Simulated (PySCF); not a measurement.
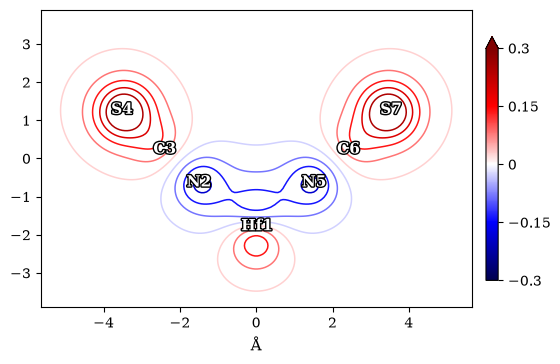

C$_{2}$HfN$_{2}$S$_{2}$ (charge +2). The HOMO−1 on a plane 0.8 Å above the molecular plane (values in Å⁻³ᐟ²; the overall sign is arbitrary).

Core potentials replace the inner electrons of Hf.

All numbers below come from RKS PBE0, Hf def2-SVP with ECP60, N def2-SVP, C def2-SVP, S def2-SVP; non-relativistic Hamiltonian with scalar-relativistic core potentials where named; density fitting (PySCF 2.14.0).

```yaml
atoms:
  - { symbol: Hf, position_ang: [0.0000, 0.0000, -1.1999] }
  - { symbol: N, position_ang: [1.5086, 0.0000, -0.0527] }
  - { symbol: C, position_ang: [2.4082, 0.0000, 0.8141] }
  - { symbol: S, position_ang: [3.5262, 0.0000, 1.8511] }
  - { symbol: N, position_ang: [-1.5086, 0.0000, -0.0527] }
  - { symbol: C, position_ang: [-2.4082, 0.0000, 0.8141] }
  - { symbol: S, position_ang: [-3.5262, 0.0000, 1.8511] }
```

Describe this orbital and give its energy.

Its weight (Hirshfeld) is mainly on S4 (about 25 %), S7 (about 25 %), Hf1 (about 15 %), N2 (about 10 %), N5 (about 10 %), C3 (about 5 %) and C6 (about 5 %); it changes sign across the molecular plane (π type); π-antibonding (a node) across Hf1–N2 and Hf1–N5. Its energy is −16.58 eV.

The PySCF run behind this (7 atoms in its input) took 21 s of wall time on 2 threads of Intel Xeon 6975P-C (Granite Rapids). The host was shared with other jobs.
